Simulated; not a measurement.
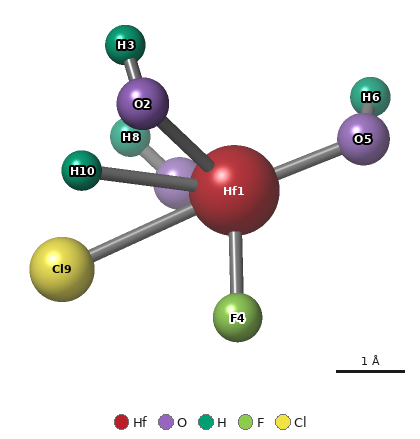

The input geometry (ball-and-stick view, seen at a tilt; atoms are numbered from 1 in the order of the input). Sticks mark near contacts. Bond lengths as drawn: Cl–Hf 2.82 Å, F–Hf 1.98 Å, Hf–O 2.07 to 2.42 Å, H–Hf 2.55 Å and H–O 1.01 Å.

## Run report: HfH4ClO3F, geometry relaxation (part 1 of 2)

System: HfH4ClO3F.
Method: RKS BLYP-D4/def2-SVP.

The input holds or restrains some coordinates. It belongs to a series of runs on one base structure; here: pulled along the bonds that form and break, towards end B. Figures and captions count atoms from 1; the log counts them from 0 in places.

**Output**
```
The last accepted step is kept in [file] (removed where the run ends without a failure and the disk answers)
Engine: dft, aarch64-unknown-linux-gnu
Functional definition: BLYP
  parameter beta = 0.0042
  parameter a = 0.04918
  parameter b = 0.132
  parameter c = 0.2533
  parameter d = 0.349
  exchange = b88_x(beta = beta)
  correlation = lyp_c(a = a, b = b, c = c, d = d)
1318 factors; their error is unknown
mean field evaluation 1: about -22724.0115 eV, gradient 1.1e2 eV
mean field evaluation 2: about -22376.8007 eV, gradient 3.6e2 eV
mean field evaluation 4: about -22742.5191 eV, gradient 4.0e1 eV
mean field evaluation 8: about -22745.7119 eV, gradient 7.8e-1 eV
mean field evaluation 16: about -22745.6250 eV, gradient 3.0e-3 eV
mean field -22745.62500840 eV, -835.8863015204 hartree, gradient 2.1e-5 eV, S^2 0.000000; 0 other end points of the search recorded, 0 dependent functions left out
the calculation of the forces begins
reference -22745.62545397 eV, -835.8863178947 hartree; 33, 33 occupied and 93, 93 virtual orbitals, 1318 factors
relax step   1: F+E_penalty+E_count = -22746.05766257 eV  Δ(F+E_penalty+E_count) = +0.000e0 eV  max|allowed force component| = 2.178e0 eV/Å  E_restraint = 23.22485209 eV  max|allowed force component, restraints' pulls added| = 2.393e1 eV/Å  Δτ_max = 0.0000 Å  (33 SCF iters, accepted)
  distance Hf 0 - Cl 8 = 2.8199 Å
  distance H 9 - O 1 = 1.4050 Å
  distance Hf 0 - O 1 = 2.4200 Å
  distance H 9 - Cl 8 = 1.8085 Å
these checks for a lower state are left out or cut short: starts, cluster_reference, orbital_swaps, neighbouring_geometries, increment
1318 factors; their error is unknown
mean field -22745.53398712 eV, -835.8829565501 hartree, gradient 2.5e-5 eV, S^2 0.000000; 0 other end points of the search recorded, 0 dependent functions left out
[... from here on the field's lines of each further geometry are left out, up to the last ...]
relax step   2: F+E_penalty+E_count = -22745.94983133 eV  Δ(F+E_penalty+E_count) = +1.078e-1 eV  max|allowed force component| = 2.620e0 eV/Å  E_restraint = 9.57209518 eV  max|allowed force component, restraints' pulls added| = 1.500e1 eV/Å  Δτ_max = 0.1921 Å  (37 SCF iters, accepted)
relax step   3: F+E_penalty+E_count = -22746.02536157 eV  Δ(F+E_penalty+E_count) = -7.553e-2 eV  max|allowed force component| = 2.030e0 eV/Å  E_restraint = 2.56247748 eV  max|allowed force component, restraints' pulls added| = 7.504e0 eV/Å  Δτ_max = 0.1948 Å  (37 SCF iters, accepted)
relax step   4: F+E_penalty+E_count = -22746.50718537 eV  Δ(F+E_penalty+E_count) = -4.818e-1 eV  max|allowed force component| = 1.335e0 eV/Å  E_restraint = 0.19408583 eV  max|allowed force component, restraints' pulls added| = 2.155e0 eV/Å  Δτ_max = 0.1920 Å  (38 SCF iters, accepted)
relax step   5: F+E_penalty+E_count = -22747.04341989 eV  Δ(F+E_penalty+E_count) = -5.362e-1 eV  max|allowed force component| = 1.144e0 eV/Å  E_restraint = 0.02240563 eV  max|allowed force component, restraints' pulls added| = 1.068e0 eV/Å  Δτ_max = 0.1948 Å  (35 SCF iters, accepted)
relax step   6: F+E_penalty+E_count = -22747.41402574 eV  Δ(F+E_penalty+E_count) = -3.706e-1 eV  max|allowed force component| = 1.025e0 eV/Å  E_restraint = 0.01970582 eV  max|allowed force component, restraints' pulls added| = 8.737e-1 eV/Å  Δτ_max = 0.1935 Å  (36 SCF iters, accepted)
relax step   7: F+E_penalty+E_count = -22747.66613885 eV  Δ(F+E_penalty+E_count) = -2.521e-1 eV  max|allowed force component| = 8.759e-1 eV/Å  E_restraint = 0.01381917 eV  max|allowed force component, restraints' pulls added| = 6.912e-1 eV/Å  Δτ_max = 0.1950 Å  (37 SCF iters, accepted)
relax step   8: F+E_penalty+E_count = -22747.87213967 eV  Δ(F+E_penalty+E_count) = -2.060e-1 eV  max|allowed force component| = 6.824e-1 eV/Å  E_restraint = 0.01486427 eV  max|allowed force component, restraints' pulls added| = 6.453e-1 eV/Å  Δτ_max = 0.1950 Å  (36 SCF iters, accepted)
relax step   9: F+E_penalty+E_count = -22748.04481910 eV  Δ(F+E_penalty+E_count) = -1.727e-1 eV  max|allowed force component| = 6.024e-1 eV/Å  E_restraint = 0.00915351 eV  max|allowed force component, restraints' pulls added| = 4.732e-1 eV/Å  Δτ_max = 0.1949 Å  (37 SCF iters, accepted)
relax step  10: F+E_penalty+E_count = -22748.17628030 eV  Δ(F+E_penalty+E_count) = -1.315e-1 eV  max|allowed force component| = 5.373e-1 eV/Å  E_restraint = 0.00955769 eV  max|allowed force component, restraints' pulls added| = 4.962e-1 eV/Å  Δτ_max = 0.1998 Å  (37 SCF iters, accepted)
relax step  11: F+E_penalty+E_count = -22748.26363962 eV  Δ(F+E_penalty+E_count) = -8.736e-2 eV  max|allowed force component| = 5.402e-1 eV/Å  E_restraint = 0.00914072 eV  max|allowed force component, restraints' pulls added| = 3.988e-1 eV/Å  Δτ_max = 0.1999 Å  (37 SCF iters, accepted)
relax step  12: F+E_penalty+E_count = -22748.32811455 eV  Δ(F+E_penalty+E_count) = -6.447e-2 eV  max|allowed force component| = 6.295e-1 eV/Å  E_restraint = 0.00702577 eV  max|allowed force component, restraints' pulls added| = 6.213e-1 eV/Å  Δτ_max = 0.1951 Å  (37 SCF iters, accepted)
relax step  13: F+E_penalty+E_count = -22748.37862449 eV  Δ(F+E_penalty+E_count) = -5.051e-2 eV  max|allowed force component| = 8.872e-1 eV/Å  E_restraint = 0.00354164 eV  max|allowed force component, restraints' pulls added| = 8.371e-1 eV/Å  Δτ_max = 0.1959 Å  (36 SCF iters, accepted)
relax step  14: F+E_penalty+E_count = -22748.46912192 eV  Δ(F+E_penalty+E_count) = -9.050e-2 eV  max|allowed force component| = 7.730e-1 eV/Å  E_restraint = 0.01034702 eV  max|allowed force component, restraints' pulls added| = 3.754e-1 eV/Å  Δτ_max = 0.2000 Å  (38 SCF iters, accepted)
relax step  15: F+E_penalty+E_count = -22748.53488986 eV  Δ(F+E_penalty+E_count) = -6.577e-2 eV  max|allowed force component| = 9.060e-1 eV/Å  E_restraint = 0.01510240 eV  max|allowed force component, restraints' pulls added| = 2.095e-1 eV/Å  Δτ_max = 0.2000 Å  (36 SCF iters, accepted)
relax step  16: F+E_penalty+E_count = -22748.55827316 eV  Δ(F+E_penalty+E_count) = -2.338e-2 eV  max|allowed force component| = 7.255e-1 eV/Å  E_restraint = 0.01609802 eV  max|allowed force component, restraints' pulls added| = 3.364e-1 eV/Å  Δτ_max = 0.2000 Å  (37 SCF iters, accepted)
relax step  17: F+E_penalty+E_count = -22748.57950830 eV  Δ(F+E_penalty+E_count) = -2.124e-2 eV  max|allowed force component| = 9.465e-1 eV/Å  E_restraint = 0.01541414 eV  max|allowed force component, restraints' pulls added| = 2.063e-1 eV/Å  Δτ_max = 0.1999 Å  (37 SCF iters, accepted)
the calculation of the forces begins
reference -22748.20150192 eV, -835.9809859109 hartree; 33, 33 occupied and 93, 93 virtual orbitals, 1318 factors
relax step  18: F+E_penalty+E_count = -22748.58731643 eV  Δ(F+E_penalty+E_count) = -7.808e-3 eV  max|allowed force component| = 8.263e-1 eV/Å  E_restraint = 0.01560019 eV  max|allowed force component, restraints' pulls added| = 1.142e-1 eV/Å  Δτ_max = 0.1331 Å  (37 SCF iters, accepted)
  distance Hf 0 - Cl 8 = 2.4962 Å
  distance H 9 - O 1 = 0.9935 Å
  distance Hf 0 - O 1 = 3.2560 Å
  distance H 9 - Cl 8 = 2.5677 Å
1318 factors; their error is unknown
mean field evaluation 160: about -22748.2881 eV, gradient 2.9e-1 eV
```

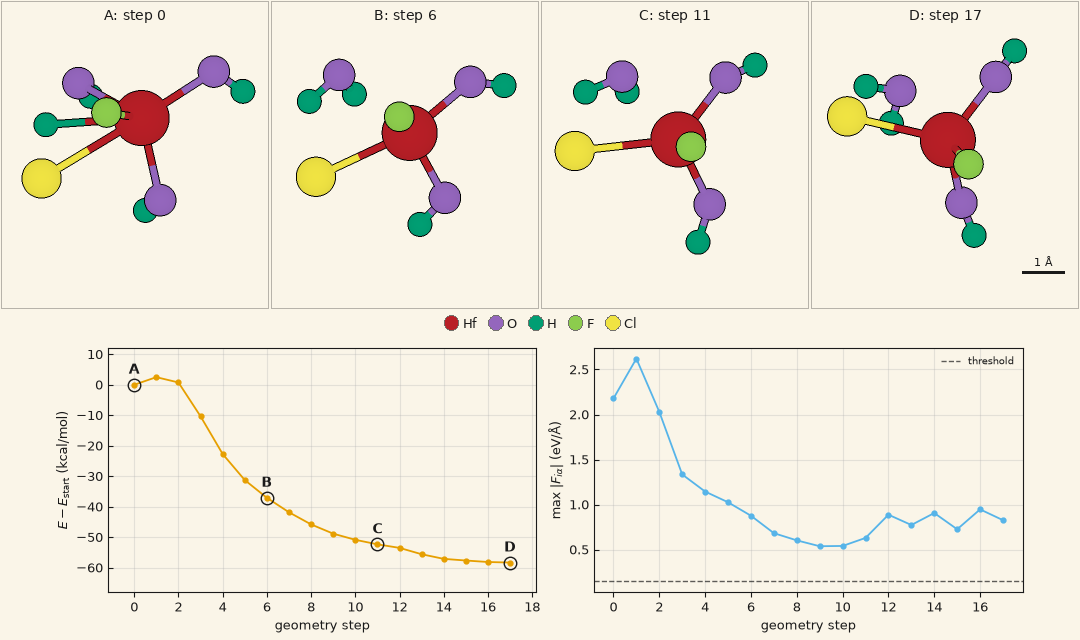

Frames of the restrained relaxation (ball-and-stick view, seen at a tilt) above the curves, on which the letters mark them (the first geometry is step 0 here and step 1 in the log).

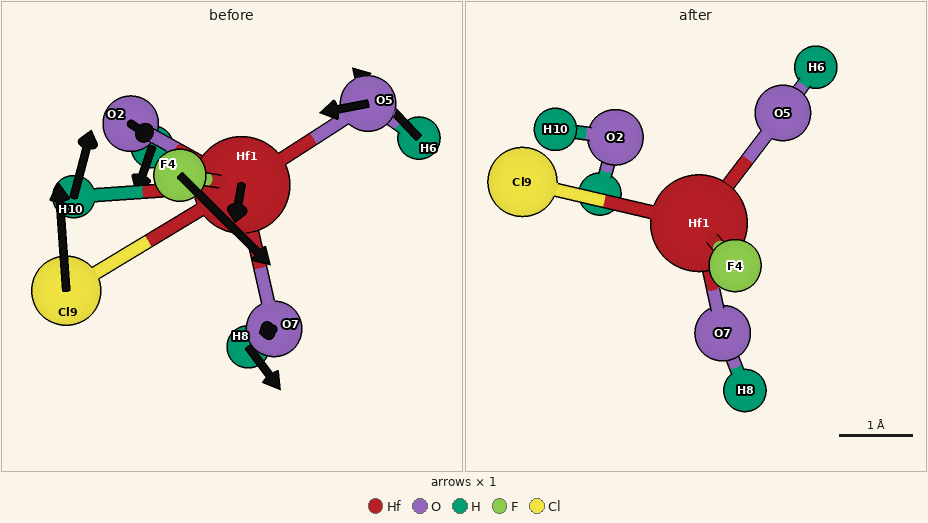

Before (left) and after (right) the restrained relaxation, at one scale (ball-and-stick view, seen at a tilt). The black arrows give the displacements, at true length. F4 moves most after the best rigid fit: 1.82 Å. By element the largest moves are F 1.82 Å, Cl 1.57 Å, H 1.35 Å, O 0.73 Å, Hf 0.72 Å. Among the contacts that change: Hf1–O2 2.420 → 3.256 Å, Hf1–H10 2.553 → 3.268 Å, O2–H10 1.405 → 0.993 Å, Hf1–Cl9 2.820 → 2.496 Å. New bonds form: O2–H10 (1.40 → 0.99 Å). Bonds break: Hf1–O2 (2.42 → 3.26 Å). Among the angles that change: O5–Hf1–Cl9 176.6° → 114.4°, Hf1–O7–H8 109.5° → 169.4°, Hf1–O5–H6 109.5° → 152.2°. The energy falls by 58.3 kcal/mol in 17 geometry steps. The largest force component goes from 2.2 to 0.83 eV/Å. (Atoms are counted from 1 in the order of the input.)

```
mean field -22748.20105405 eV, -835.9809694518 hartree, gradient 9.0e-6 eV, S^2 0.000000; 1 other end points of the search recorded, 0 dependent functions left out
the calculation of the forces begins
reference -22748.20150192 eV, -835.9809859109 hartree; 33, 33 occupied and 93, 93 virtual orbitals, 1318 factors
Total energy: -22748.58776431 eV, -835.9951807916 hartree
Atom 0 at     0.334125    -0.434326    -0.438873 Å, force     0.434924    -0.199917     0.826335 eV/Å
Atom 1 at    -0.759853    -0.211998     2.619794 Å, force     0.569838    -0.136213    -0.246905 eV/Å
Atom 2 at    -1.189498    -1.069470     2.814419 Å, force     0.000585     0.016326    -0.011487 eV/Å
Atom 3 at     1.197629    -0.527612    -2.154567 Å, force     0.034990    -0.013403    -0.040492 eV/Å
Atom 4 at    -0.327230     1.377229    -0.373136 Å, force    -0.064420     0.114215     0.044046 eV/Å
Atom 5 at    -0.920860     2.061259    -0.026779 Å, force     0.012119    -0.017426    -0.010993 eV/Å
Atom 6 at    -1.036352    -1.794110    -0.475843 Å, force    -0.082153    -0.095872     0.010177 eV/Å
Atom 7 at    -1.743032    -2.429072    -0.666287 Å, force     0.067906     0.089822     0.020215 eV/Å
Atom 8 at     2.126109    -0.938948     1.224008 Å, force    -0.544374     0.156223    -0.464915 eV/Å
Atom 9 at     0.194162    -0.397150     2.826163 Å, force    -0.429415     0.086245    -0.125982 eV/Å
Dipole moment:    -0.792547    -0.199139     0.288430 e Å
```

**Trajectory as extended XYZ (Å, eV, eV/Å), 18 frames, from step=1 to step=18**
```
10
Properties=species:S:1:pos:R:3:forces:R:3 step=1 energy=-22746.05766
Hf    0.0000    0.0000    0.0000    1.2153  -1.6031   0.1273
O     0.0000    0.0000    2.4200   -0.1858  -1.5848  -2.1779
H    -0.9095   -0.2814    2.7571    1.1363   0.1915  -0.1865
F     1.8671    0.0000   -0.6593   -1.6409   1.1360  -0.1717
O    -0.9750    1.6891   -0.6893   -0.5516  -2.0700   0.4918
H    -1.9328    1.4584   -0.9117    1.0811   0.5957   0.0888
O    -0.9750   -1.6891   -0.6893   -0.4897   1.9259   1.4747
H    -1.4296   -2.1548    0.0831    0.6076   0.2419  -1.1483
Cl    1.4718   -2.2350    0.8892   -0.6794   0.6364   1.8831
H     0.7582   -1.1514    2.1491   -0.4930   0.5306  -0.3813
10
Properties=species:S:1:pos:R:3:forces:R:3 step=2 energy=-22745.94983
Hf    0.0450   -0.0724   -0.1434    0.2131  -0.7897   1.4794
O     0.0337   -0.0417    2.5707    1.0356  -1.9405  -2.6205
H    -0.9123   -0.2854    2.7618    0.7146  -0.2932   0.1270
F     1.8681    0.0126   -0.6711    0.1332   1.2291  -1.0882
O    -0.9734    1.6643   -0.6832   -0.1333  -2.0165   0.3750
H    -1.9264    1.4635   -0.9119    0.7598   0.4941   0.0925
O    -0.9847   -1.6776   -0.6862   -0.9808   1.0134   0.5889
H    -1.4248   -2.1539    0.0756    0.4888   0.0522  -0.9755
Cl    1.4791   -2.2510    0.7750   -0.6925   0.5475   1.4288
H     0.6708   -1.0225    2.2616   -1.5386   1.7035   0.5927
10
Properties=species:S:1:pos:R:3:forces:R:3 step=3 energy=-22746.02536
Hf    0.0883   -0.1471   -0.2555   -0.4542   0.4023   1.8639
O     0.0608   -0.0720    2.6953    0.0761  -0.4931  -1.8434
H    -0.9045   -0.2961    2.7675    0.7501  -0.2950   0.2015
F     1.8888    0.0362   -0.7017    1.4295   1.3104  -1.5245
O    -0.9673    1.6277   -0.6770    0.3193  -2.0297   0.3752
H    -1.9183    1.4705   -0.9102    0.4728   0.3603   0.0995
O    -1.0083   -1.6709   -0.6914   -1.4734   0.1278  -0.1504
H    -1.4194   -2.1580    0.0629    0.2581  -0.2500  -0.6881
Cl    1.4690   -2.2471    0.6652   -0.6103   0.3683   1.1281
H     0.5860   -0.9073    2.3939   -0.7680   0.4987   0.5382
10
Properties=species:S:1:pos:R:3:forces:R:3 step=4 energy=-22746.50718
Hf    0.1535   -0.2137   -0.3485   -0.1318   0.2511   1.3009
O     0.0524   -0.0550    2.8219   -0.8461   0.9204  -0.9781
H    -0.9029   -0.3077    2.8094    0.4755  -0.1153   0.2571
F     1.9565    0.1388   -0.8463    0.5249   0.7482  -1.1177
O    -0.9262    1.5086   -0.6546   -0.0826  -1.3345   0.1304
H    -1.8892    1.4784   -0.8984    0.7124   0.2008   0.2522
O    -1.1150   -1.6424   -0.7407   -0.9646   0.1514   0.0565
H    -1.4111   -2.2099    0.0132    0.2645  -0.1120  -0.7938
Cl    1.4116   -2.2108    0.6201   -0.3475   0.2867   0.9319
H     0.5457   -0.8505    2.5728    0.3952  -0.9967  -0.0394
```

Run time: the BLYP-D4/def2-SVP relaxation behind this (10 atoms in its input) took 38 s of wall time on 4 threads of Arm Neoverse V1, with a peak memory of 0.19 GiB. Launch command: `dft run input.yaml --threads 4 --pin off --max-ram 5120MiB --backend cpu --events-out ev --progress --plain --runs-dir out`. The host was shared with other jobs. The program was a development build.
